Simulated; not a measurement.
# LiCuN: what a guessed cell relaxes into

Aim: relax a trial structure of LiCuN and see where it ends.

Method: DFT PBE, scalar-relativistic, plane waves, PAW.

2 further runs of the same task are left out: 1 that didn't finish, 1 set aside as unsound or not needed.

## Step 1: The system as given

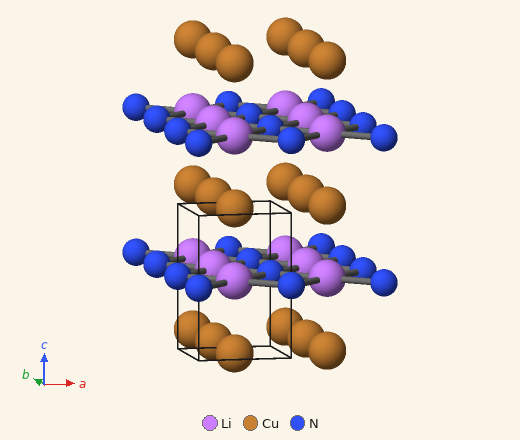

The starting structure, seen slightly off an axis (lithium purple, copper orange, nitrogen blue). 2×3×2 cells are drawn. Atoms on the faces are drawn again on the opposite ones.

Structure file:

```cif
data_structure
_symmetry_space_group_name_H-M 'P 1'
_symmetry_Int_Tables_number 1
_cell_length_a 2.8091
_cell_length_b 2.8091
_cell_length_c 4.3278
_cell_angle_alpha 90.000
_cell_angle_beta 90.000
_cell_angle_gamma 90.000
_cell_volume 34.15
loop_
_atom_site_label
_atom_site_type_symbol
_atom_site_fract_x
_atom_site_fract_y
_atom_site_fract_z
_atom_site_occupancy
Li1 Li 0.50000 0.50000 0.50000 1
Cu1 Cu 0.50000 0.50000 0.00000 1
N1 N 0.00000 0.00000 0.50000 1
```

The cell is invented: random cell by space group and Wyckoff sites (P4/mmm, No. 123). Lengths come from tabulated atomic sizes and are only a guess.

## Step 2: Probe: one point on a coarse mesh

The input, input.yaml:

```yaml
crystal:
  lattice:
    - [2.80908792, 0.0, 0.0]
    - [0.0, 2.80908792, 0.0]
    - [0.0, 0.0, 4.32780179]
  atoms:
    - { symbol: Li, position: [0.5, 0.5, 0.5] }
    - { symbol: Cu, position: [0.5, 0.5, 0.0], spin: 1.0 }
    - { symbol: "N", position: [0.0, 0.0, 0.5] }
basis:
  ecutwfc: 420
kpoints:
  mp_grid: { grid: [6, 6, 4] }
hamiltonian:
  xc: pbe
scf:
  occupations: { method: gaussian, width: 0.1 }
  lower_state_search: "off"
output:
  forces: true
  stress: true
  eigenvalues: true
  populations: true
magnetization:
  spin_polarized: true
```

Run with:

```bash
dft run input.yaml --threads 1 --pin off --max-ram 2048MiB --backend cpu --events-out ev --progress --plain --runs-dir out
```

Standard output, shortened:

```text
[...]
SCF converged after 22 iterations
an eigenvalue changed by more than its tolerance at an iteration that met the thresholds in force, so the SCF went on 1 time: the last check found none over its tolerance
Magnetization: 0.5802 μB (13.7901 up, 13.2099 down)
Absolute magnetization: 0.7250 μB (∫|ρ↑−ρ↓|, with the PAW one-centre terms)
Spin contamination: 0.0123 ħ² per cell (⟨S²⟩ above its minimum at these occupations)
Per-site moments (μB) at R_I (Å): [(0.005123671361884358, 0.8193591108372508), (0.05353901837709862, 0.8926091191875001), (0.4667593163443049, 0.8193591108372508)]
Free energy (F): -7210.396462 eV
[...]
E sigma→0 (E₀):  -7210.393448 eV
Entropy (-TS):   -0.006029 eV (-2.010 meV/atom)
Fermi energy:    7.172465 eV
[...]
--- Forces (eV/Å), atoms counted from 1 ---
  atom   1  Li     0.00000000     0.00000000     0.00000000
  atom   2  Cu     0.00000000     0.00000000     0.00000000
  atom   3  N     -0.00000000     0.00000000     0.00000000
[...]
--- Stress (GPa, compression-positive) ---
       -9.425498       0.000000       0.000000
        0.000000      -9.425498       0.000000
        0.000000       0.000000       5.885075
  P = ⅓ Tr σ = -4.3220 GPa (-43.220 kbar)
--- Band table (eV; the first three rows and the last of 60) ---
  k-point 0 ↑: bands = ["-104.4970", "-61.9608", "-61.8661", "-61.8661", "-36.5046", "-6.4096", "3.9186", "4.0535", "4.7062", "5.5636", "5.5636", "5.5997", "5.8737", "6.9172", "6.9172", "14.0400", "20.2141", "20.6050"]
[...]
--- Löwdin populations: 3 sites ---
  site symbol       q [e]    m [muB]
     0     Li      2.3583    -0.0146
     1     Cu     18.5485    -0.0049
     2      N      5.9134     0.6186
  spilling = 0.006660 (of n_electrons = 27.000000)
```

It took 5.6 s on 1 thread of Arm Neoverse V1, shared host; peak memory 0.3 GiB.

Per atom:

```tsv
atom	moment in the atom's sphere (μB)	Löwdin electrons
Li1	0.01	2.36
Cu2	0.05	18.55
N3	0.47	5.91
```

The Löwdin counts miss 0.18 of the 27 electrons, which the atomic orbitals do not span, so they are no charges.

From the probe: pressure -4.3 GPa, largest force 0.00 eV/Å, gap on this mesh none (metal). A cheap, loose relaxation comes first.

## Step 3: Rough relaxation on the coarse mesh

input.yaml, as its differences from that of step 2:

```diff
@@ -25 +25,6 @@
   spin_polarized: true
+relax:
+  adjacent_minimum: "off"
+  f_tol: 0.04
+  max_steps: 70
+  cell: { stress_tol: 0.4 }
```

Run with:

```bash
dft run input.yaml --threads 1 --pin off --max-ram 2048MiB --backend cpu --events-out ev --progress --plain --runs-dir out
```

Standard output:

```text
Warning: RAYON_NUM_THREADS=1 ignored (pool sized by the plan → 1); use --threads N
Engine: dft, aarch64-unknown-linux-gnu
Pseudopotentials: kind: paw
Pseudopotential: Li, paw, valence charge 3, recommended cutoff 420 eV (normal), Li.paw
Pseudopotential: Cu, paw, valence charge 19, recommended cutoff 420 eV (normal), Cu.paw
Pseudopotential: N, paw, valence charge 5, recommended cutoff 420 eV (normal), N.paw
Functional definition: PBE
  parameter kappa = 0.804
  parameter beta = 0.06672455060314922
  exchange = pbe_x(kappa = kappa, mu = beta*pi^2/3)
  correlation = pbe_c(beta = beta)
Crystal: 3 atoms, lattice volume = 34.151 Å³
Basis set: ecut = 420 eV, 683 PW (Γ), exchange–correlation on 40×40×60 points (8 copies of the dense FFT grid, shifted against one another)
Bands: 18, of which v1, the nominal top of the filled ones, is band 14 counted from 1 (13 counted from 0)
Symmetry: 16 space group operations
Space group: P4/mmm (ITA 123), of the structure as read, at distance tolerance 3.2e-5 Å
Magnetic group: BNS 123.339 (UNI 999), of the structure as read, at distance tolerance 3.2e-5 Å
k-points: 30 of 144
Non-local potential: Li, projectors of the file, l = 0: 3, l = 1: 2, l = 2: 1
Non-local potential: Cu, projectors of the file, l = 0: 3, l = 1: 2, l = 2: 3, l = 3: 1
Non-local potential: N, projectors of the file, l = 0: 2, l = 1: 2, l = 2: 1
PAW form: soft (Blöchl's): semilocal exchange-correlation on the pseudo side does not see the compensation charge
PAW one-centre angular grid: Li, 110 points (default); XC on 64 Gauss nodes
PAW one-centre angular grid: Cu, 590 points (default); XC on 64 Gauss nodes
PAW one-centre angular grid: N, 110 points (default); XC on 64 Gauss nodes
Initial density: superposition of atomic densities (chi_scale 0.1, normalization cell, long waves kept (reshape's long-wave potential 0.09 eV rms))
Starting moments: Σ|m| = 1 μB on 1 of 3 sites
Initial wavefunctions: pseudopotential atomic-orbital guess
Functional: x = pbe(κ = 0.804, μ = 0.2195149727645171), c = pbe(β = 0.06672455060314922)
SCF iter   1: F=—  HF=-7210.555697 eV  |F-HF|=—  |Δ(HF+E_count)|=         —  Δρ=7.77e-2 (↑6.68e-2 ↓7.77e-2)  dr2=9.53e-1  dr2_m=1.47e0  M=0.171 μB ∫|m|=0.230 μB  β_m=0.30  ethr=3.10e-3  ⟨swp⟩=3.9  Hψ=4317  notcnv=0
preconditioner: auto → none  [metal: Δε(μ)=0.033 eV  Ē_g=9.308 eV  σ=0.100 eV  W_gap=0.18  n_scr=6 (ndim 8)  ℏωp=26.2 eV  f_vac=0.000  D(μ)=1.65/eV (n_scr^D=16)  sad-step TF]
SCF iter   2: F=—  HF=-7210.485246 eV  |F-HF|=—  |Δ(HF+E_count)|=   7.05e-2  Δρ=5.34e-2 (↑5.30e-2 ↓5.34e-2)  dr2=6.67e-1  dr2_m=8.01e-1  M=0.161 μB ∫|m|=0.216 μB  β_m=0.30  ethr=3.10e-3  ⟨swp⟩=1.6  Hψ=1610  notcnv=0  defer=8
SCF iter   3: F=—  HF=-7210.385354 eV  |F-HF|=—  |Δ(HF+E_count)|=   9.99e-2  Δρ=5.87e-2 (↑2.82e-2 ↓5.87e-2)  dr2=4.17e-1  dr2_m=5.47e-1  M=0.142 μB ∫|m|=0.190 μB  β_m=0.30  ethr=2.47e-3  ⟨swp⟩=2.4  Hψ=1813  notcnv=0  defer=11
SCF iter   4: F=—  HF=-7210.348473 eV  |F-HF|=—  |Δ(HF+E_count)|=   3.69e-2  Δρ=3.05e-2 (↑3.05e-2 ↓2.75e-2)  dr2=2.09e-2  dr2_m=2.54e-1  M=0.180 μB ∫|m|=0.227 μB  β_m=0.30  ethr=1.54e-3  ⟨swp⟩=2.0  Hψ=1810  notcnv=0  defer=18
SCF iter   5: F=—  HF=-7210.359504 eV  |F-HF|=—  |Δ(HF+E_count)|=   1.10e-2  Δρ=2.22e-2 (↑2.11e-2 ↓2.22e-2)  dr2=2.10e-3  dr2_m=1.46e-1  M=0.190 μB ∫|m|=0.234 μB  β_m=0.30  ethr=7.75e-5  ⟨swp⟩=2.2  Hψ=1690  notcnv=0  defer=17
SCF iter   6: F=—  HF=-7210.368925 eV  |F-HF|=—  |Δ(HF+E_count)|=   9.42e-3  Δρ=1.65e-2 (↑1.57e-2 ↓1.65e-2)  dr2=4.93e-4  dr2_m=8.12e-2  M=0.204 μB ∫|m|=0.247 μB  β_m=0.30  ethr=7.77e-6  ⟨swp⟩=2.1  Hψ=1491  notcnv=0  defer=17
SCF iter   7: F=—  HF=-7210.374612 eV  |F-HF|=—  |Δ(HF+E_count)|=   5.69e-3  Δρ=1.25e-2 (↑1.15e-2 ↓1.25e-2)  dr2=3.11e-4  dr2_m=4.53e-2  M=0.223 μB ∫|m|=0.266 μB  β_m=0.30  ethr=1.83e-6  ⟨swp⟩=2.1  Hψ=1567  notcnv=0  defer=17
SCF iter   8: F=—  HF=-7210.378268 eV  |F-HF|=—  |Δ(HF+E_count)|=   3.66e-3  Δρ=9.12e-3 (↑8.99e-3 ↓9.12e-3)  dr2=6.92e-6  dr2_m=2.57e-2  M=0.244 μB ∫|m|=0.288 μB  β_m=0.30  ethr=1.15e-6  ⟨swp⟩=2.0  Hψ=1541  notcnv=0  defer=17
Mixer restart at iter 8: flushing history
spin-set hold released at iteration 8 (site moments contracting): the magnetisation degrees of freedom join the quasi-Newton model from the next iteration; the mixer history was flushed
SCF iter   9: F=—  HF=-7210.380911 eV  |F-HF|=—  |Δ(HF+E_count)|=   2.64e-3  Δρ=7.04e-3 (↑6.94e-3 ↓7.04e-3)  dr2=1.81e-5  dr2_m=1.53e-2  M=0.266 μB ∫|m|=0.312 μB  β_m=0.65  ethr=2.56e-8  ⟨swp⟩=2.2  Hψ=1911  notcnv=0  defer=17
SCF iter  10: F=—  HF=-7210.389071 eV  |F-HF|=—  |Δ(HF+E_count)|=   8.16e-3  Δρ=3.53e-3 (↑3.53e-3 ↓3.36e-3)  dr2=5.53e-5  dr2_m=3.69e-3  M=0.366 μB ∫|m|=0.427 μB  β_m=0.82  ethr=2.56e-8  ⟨swp⟩=3.0  Hψ=2428  notcnv=0  defer=17
SCF iter  11: F=—  HF=-7210.399039 eV  |F-HF|=—  |Δ(HF+E_count)|=   9.97e-3  Δρ=5.77e-3 (↑3.28e-3 ↓5.77e-3)  dr2=2.59e-2  dr2_m=6.54e-4  M=0.459 μB ∫|m|=0.570 μB  β_m=0.45  ethr=2.56e-8  ⟨swp⟩=3.2  Hψ=2878  notcnv=0  defer=14  recentre
SCF iter  12: F=—  HF=-7210.395593 eV  |F-HF|=—  |Δ(HF+E_count)|=   3.45e-3  Δρ=2.40e-3 (↑2.40e-3 ↓1.69e-3)  dr2=4.16e-3  dr2_m=3.29e-4  M=0.469 μB ∫|m|=0.575 μB  β_m=0.41  ethr=2.56e-8  ⟨swp⟩=3.6  Hψ=3019  notcnv=0  defer=13
SCF iter  13: F=—  HF=-7210.395573 eV  |F-HF|=—  |Δ(HF+E_count)|=   2.05e-5  Δρ=1.30e-3 (↑1.30e-3 ↓5.34e-4)  dr2=9.30e-5  dr2_m=2.43e-4  M=0.499 μB ∫|m|=0.620 μB  β_m=0.71  ethr=2.56e-8  ⟨swp⟩=2.8  Hψ=2363  notcnv=0  defer=12
SCF iter  14: F=—  HF=-7210.395905 eV  |F-HF|=—  |Δ(HF+E_count)|=   3.32e-4  Δρ=6.80e-4 (↑6.80e-4 ↓6.62e-4)  dr2=7.52e-6  dr2_m=1.39e-4  M=0.513 μB ∫|m|=0.639 μB  β_m=0.85  ethr=2.56e-8  ⟨swp⟩=2.5  Hψ=1847  notcnv=0  defer=12
SCF iter  15: F=—  HF=-7210.396276 eV  |F-HF|=—  |Δ(HF+E_count)|=   3.71e-4  Δρ=6.44e-4 (↑6.44e-4 ↓5.14e-4)  dr2=1.05e-4  dr2_m=6.42e-5  M=0.540 μB ∫|m|=0.675 μB  β_m=0.74  ethr=2.56e-8  ⟨swp⟩=2.7  Hψ=2049  notcnv=0  defer=12
SCF iter  16: F=—  HF=-7210.396315 eV  |F-HF|=—  |Δ(HF+E_count)|=   3.98e-5  Δρ=7.40e-4 (↑7.40e-4 ↓1.89e-4)  dr2=7.58e-5  dr2_m=6.03e-5  M=0.546 μB ∫|m|=0.682 μB  β_m=0.55  ethr=2.56e-8  ⟨swp⟩=2.0  Hψ=1907  notcnv=0  defer=12
SCF iter  17: F=—  HF=-7210.396437 eV  |F-HF|=—  |Δ(HF+E_count)|=   1.22e-4  Δρ=4.49e-4 (↑4.49e-4 ↓1.05e-4)  dr2=3.60e-5  dr2_m=1.53e-5  M=0.568 μB ∫|m|=0.711 μB  β_m=0.78  ethr=2.56e-8  ⟨swp⟩=2.5  Hψ=1741  notcnv=0  defer=12
SCF iter  18: F=—  HF=-7210.396460 eV  |F-HF|=—  |Δ(HF+E_count)|=   2.30e-5  Δρ=1.62e-4 (↑6.16e-5 ↓1.62e-4)  dr2=7.87e-6  dr2_m=1.28e-6  M=0.575 μB ∫|m|=0.719 μB  β_m=0.71  ethr=2.56e-8  ⟨swp⟩=2.0  Hψ=1577  notcnv=0  defer=12
SCF iter  19: F=—  HF=-7210.396462 eV  |F-HF|=—  |Δ(HF+E_count)|=   2.27e-6  Δρ=8.11e-5 (↑5.56e-5 ↓8.11e-5)  dr2=2.72e-6  dr2_m=1.97e-7  M=0.579 μB ∫|m|=0.724 μB  β_m=0.86  ethr=2.56e-8  ⟨swp⟩=2.0  Hψ=1540  notcnv=0  defer=12
iter 20 did not close the SCF: its close was put off for a magnetic moment that had not settled (scf_convergence_deferred on its scf_iter line)
SCF iter  20: F=-7210.396462 eV  HF=-7210.396462 eV  |F-HF|=1.63e-8  |Δ(HF+E_count)|=   4.67e-7  Δρ=9.46e-6 (↑2.55e-6 ↓9.46e-6)  dr2=2.79e-8  dr2_m=5.38e-9  M=0.580 μB ∫|m|=0.724 μB  β_m=0.83  ethr=3.70e-10  ⟨swp⟩=3.7  Hψ=3817  notcnv=0
iter 21 did not close the SCF: its close was put off until two iterations running show no level that it waits for move by more than its bar (scf_convergence_deferred on its scf_iter line)
SCF iter  21: F=-7210.396462 eV  HF=-7210.396462 eV  |F-HF|=2.12e-8  |Δ(HF+E_count)|=   1.28e-8  Δρ=4.52e-6 (↑3.51e-6 ↓4.52e-6)  dr2=1.98e-8  dr2_m=1.77e-10  M=0.580 μB ∫|m|=0.725 μB  β_m=0.52  ethr=1.03e-10  ⟨swp⟩=1.9  Hψ=3206  notcnv=0
SCF iter  22: F=-7210.396462 eV  HF=-7210.396462 eV  |F-HF|=4.50e-10  |Δ(HF+E_count)|=   2.76e-9  Δρ=7.36e-7 (↑5.97e-7 ↓7.36e-7)  dr2=4.90e-10  dr2_m=1.76e-11  M=0.580 μB ∫|m|=0.725 μB  ethr=7.32e-11  ⟨swp⟩=1.9  Hψ=2992  notcnv=0
the search or the solves at the SCF's close seem to have found levels that the self-consistency loop had missed (the run counts 1). By its estimate they hold under 1e-12 electrons; where the run keeps them, the occupations were computed again with them
SCF 1 converged in 22 iterations: F = -7210.396462 eV  dr2 = 4.90e-10
relax step   1: F+E_penalty+E_count = -7210.39646197 eV  Δ(F+E_penalty+E_count) = +0.000e0 eV  max|allowed force component| = 6.327e-29 eV/Å  Δτ_max = 0.0000 Å  P = -4.322 GPa  Ω = 34.151 Å³  (22 SCF iters, dr2 threshold 1.00e-7 eV, accepted)
[... 22 lines left out ...]
relax step   2: F+E_penalty+E_count = -7210.48195919 eV  Δ(F+E_penalty+E_count) = -8.550e-2 eV  max|allowed force component| = 1.525e-28 eV/Å  Δτ_max = 0.0000 Å  P = -2.060 GPa  Ω = 33.034 Å³  energy of the carried Pulay correction = +2.313e-3 eV  (12 SCF iters, dr2 threshold 3.00e-7 eV, accepted)
[... 16 lines left out ...]
relax step   3: F+E_penalty+E_count = -7210.52849696 eV  Δ(F+E_penalty+E_count) = -4.654e-2 eV  max|allowed force component| = 2.051e-29 eV/Å  Δτ_max = 0.0000 Å  P = +1.778 GPa  Ω = 31.868 Å³  energy of the carried Pulay correction = +4.905e-3 eV  (10 SCF iters, dr2 threshold 3.00e-7 eV, accepted)
[... 15 lines left out ...]
relax step   4: F+E_penalty+E_count = -7210.53359655 eV  Δ(F+E_penalty+E_count) = -5.100e-3 eV  max|allowed force component| = 4.372e-30 eV/Å  Δτ_max = 0.0000 Å  P = +0.260 GPa  Ω = 32.645 Å³  energy of the carried Pulay correction = +3.439e-3 eV  (10 SCF iters, dr2 threshold 3.00e-7 eV, accepted)
[... 14 lines left out ...]
relax step   5: F+E_penalty+E_count = -7210.53380739 eV  Δ(F+E_penalty+E_count) = -2.108e-4 eV  max|allowed force component| = 2.958e-31 eV/Å  Δτ_max = 0.0000 Å  P = +0.011 GPa  Ω = 32.841 Å³  energy of the carried Pulay correction = +3.099e-3 eV  (9 SCF iters, dr2 threshold 3.00e-7 eV, accepted)
[... 14 lines left out ...]
relax step   6: F+E_penalty+E_count = -7210.53369509 eV  Δ(F+E_penalty+E_count) = +1.123e-4 eV  max|allowed force component| = 4.109e-30 eV/Å  Δτ_max = 0.0000 Å  P = +0.010 GPa  Ω = 32.841 Å³  stress off target by 3.25e-1 GPa  SCF on the basis re-selected at this cell (its energy is not comparable with the rows above)  (9 SCF iters)
basis re-selected at this cell: Δ(F+E_penalty+E_count) = +1.123e-4 eV, ΔP = -0.001 GPa vs the last step (what re-selecting the basis moved, of the pressure what is left beyond the Pulay correction that the steps carried, after the strain that the cell walked since its last selection, with what the two solves' SCF thresholds leave and, on support functions, any second-order correction that the steps lacked; it is no measure of the basis error at this ecutwfc). The dense FFT grid was sized anew with the basis: this SCF ran on 18×18×32 points, the steps before it on 20×20×30, so part of this shift can come from that change (see relax.cell in the input reference). This SCF's stress stands 3.25e-1 GPa from its target on what of the cell is left free (relax.cell.stress_tol is 4.00e-1 GPa) and its largest allowed force component is 4.11e-30 eV/Å (relax.f_tol is 4.00e-2 eV/Å): within both
SCF converged after 9 iterations
Magnetization: 0.5626 μB (13.7813 up, 13.2187 down)
Absolute magnetization: 0.6851 μB (∫|ρ↑−ρ↓|, with the PAW one-centre terms)
Spin contamination: 0.0134 ħ² per cell (⟨S²⟩ above its minimum at these occupations)
Per-site moments (μB) at R_I (Å): [(0.007136695468251262, 0.7797005044190858), (0.031315512404784, 0.9479166583858849), (0.441497962769512, 0.7797005044190858)]
Free energy (F): -7210.533695 eV
Harris-Foulkes:  -7210.533695 eV  (|F-HF|=4.50e-10)
Internal energy: -7210.527963 eV  (E = F + TS)
E sigma→0 (E₀):  -7210.530829 eV
Entropy (-TS):   -0.005732 eV (-1.911 meV/atom)
Fermi energy:    7.594530 eV
--- Per-component energies (eV) ---
  E_band       = -574.253992
  E_kinetic    = 446.604171
  E_local      = -5535.224489  (includes V_loc(G=0)·N_el)
  E_nonlocal   = 415.816968
  E_hartree    = 2400.193671
  E_xc         = -156.288528
  E_vxc        = -200.177703  (∫ρ·V_xc dr)
  E_paw        = -1820.559110  (= ΣΔE_a)
  E_vpaw       = -501.658120  (= ΣTr[D̂ρ^β])
  E_aug_tail   = 0.000358  (compensation charges beyond the density's cutoff)
  E_ewald      = -2961.071003
  E_smearing   = -0.005732  (= −TS)
  E_closure    = 0.000000  (closes the sum)
  Σ components = -7210.533695   (vs F -7210.533695, Δ=0.00e0)
--- Forces (eV/Å), atoms counted from 1 ---
  atom   1  Li     0.00000000     0.00000000     0.00000000
  atom   2  Cu     0.00000000     0.00000000     0.00000000
  atom   3  N     -0.00000000    -0.00000000     0.00000000
  max |Σ_I F_I| component: 7.40e-30 eV/Å
--- Stress (GPa, compression-positive) ---
       -0.147643      -0.000000       0.000000
       -0.000000      -0.147643       0.000000
        0.000000       0.000000       0.325149
  P = ⅓ Tr σ = 0.0100 GPa (0.100 kbar)
--- Band table (eV; the first three rows and the last of 60) ---
  k-point 0 ↑: bands = ["-104.0490", "-61.4609", "-61.4270", "-61.4270", "-35.7383", "-6.2679", "3.7254", "3.9093", "4.9536", "5.9521", "6.1402", "6.1402", "6.4363", "7.4866", "7.4866", "14.3477", "21.4109", "22.2045"]
  k-point 1 ↑: bands = ["-104.0490", "-61.4609", "-61.4270", "-61.4270", "-35.7379", "-6.2188", "2.1471", "4.9247", "4.9556", "6.0815", "6.0815", "6.4364", "7.2473", "7.5687", "7.5687", "13.4290", "21.3050", "22.3126"]
  k-point 2 ↑: bands = ["-104.0490", "-61.4609", "-61.4270", "-61.4270", "-35.7375", "-6.1676", "1.4868", "4.9576", "5.0298", "6.0284", "6.0284", "6.4365", "7.6461", "7.6461", "9.1164", "11.9019", "21.2023", "22.4406"]
  k-point 29 ↓: bands = ["-103.9850", "-61.4044", "-61.4044", "-61.3913", "-35.6549", "-3.2757", "3.9685", "3.9685", "4.6967", "5.8770", "6.1600", "6.1600", "6.8012", "8.2917", "12.5452", "12.5452", "14.1540", "17.0992"]
--- Relaxed structure (5 steps of the walk, 5 accepted, 1 SCFs on fresh bases) ---
  F+E_penalty+E_count = -7210.53369509 eV   max|allowed force component| = 4.109e-30 eV/Å   (the final SCF, on the basis selected at the relaxed cell)
  cell:  # Å, volume = 32.8408 Å³
    - [2.6731224919723986, 5.002584083551521e-34, 0.0]
    - [5.002584083551521e-34, 2.6731224919723986, 0.0]
    - [0.0, 0.0, 4.59595955581035]
  atoms:
    - { symbol: Li, position: [0.5, 0.5, 0.5] }
    - { symbol: Cu, position: [0.5, 0.5, 0.0] }
    - { symbol: N, position: [1.139107228626143e-34, 2.4605519583862116e-36, 0.5] }
--- Löwdin populations: 3 sites ---
  site symbol       q [e]    m [muB]
     0     Li      2.3447    -0.0098
     1     Cu     18.5874    -0.0147
     2      N      5.8924     0.6043
  spilling = 0.006499 (of n_electrons = 27.000000)
```

Wall time 21 s (1 thread of Arm Neoverse V1, shared host); peak memory 0.31 GiB.

Step by step:

```csv
step,E - E(step 1) (eV/cell),largest force component (eV/Å),pressure (GPa),volume (Å³)
1,0.0000,0.0000,-4.32,34.15
2,-0.0855,0.0000,-2.06,33.03
3,-0.1320,0.0000,1.78,31.87
4,-0.1371,0.0000,0.26,32.64
5,-0.1373,0.0000,0.01,32.84
6,-0.1372,0.0000,0.01,32.84
```

Step 1 is the start. Step 6 repeats the geometry before it on a plane-wave basis chosen anew for that cell, so its energy need not be comparable with the rows above.

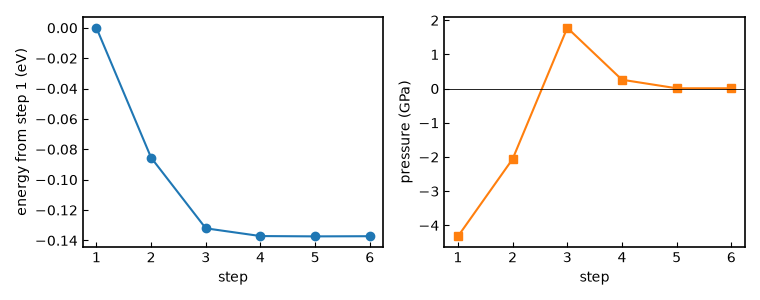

Energy and pressure along the relaxation.

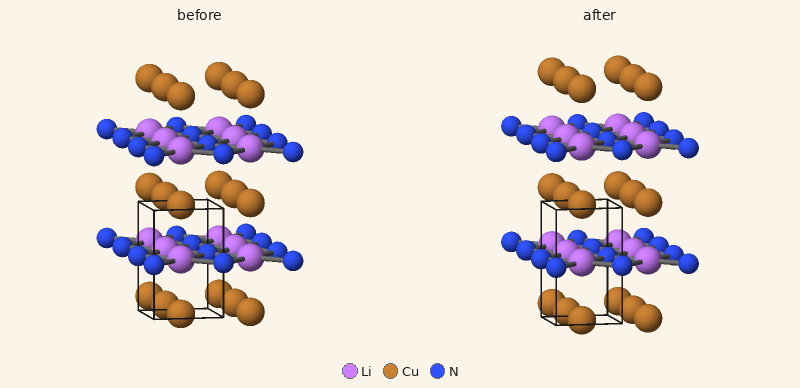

Before and after, at one scale.

|  | before | after | change |
| --- | --- | --- | --- |
| a (Å) | 2.809 | 2.673 | -4.8 % |
| b (Å) | 2.809 | 2.673 | -4.8 % |
| c (Å) | 4.328 | 4.596 | +6.2 % |
| volume (Å³/atom) | 11.38 | 10.95 | -3.8 % |
| shortest distance (Å) | 1.986 | 1.890 | -4.8 % |
| space group (0.01 Å) | P4/mmm | P4/mmm | same |

Forces and stress were held to the start's 16 operations: a distortion of lower symmetry was not tested.

Site by site:

```tsv
atom	moment in the atom's sphere (μB)	Löwdin electrons
Li1	0.01	2.34
Cu2	0.03	18.59
N3	0.44	5.89
```

The Löwdin counts miss 0.18 of the 27 electrons, which the atomic orbitals do not span, so they are no charges.

(Continued in part 2 of 2.)
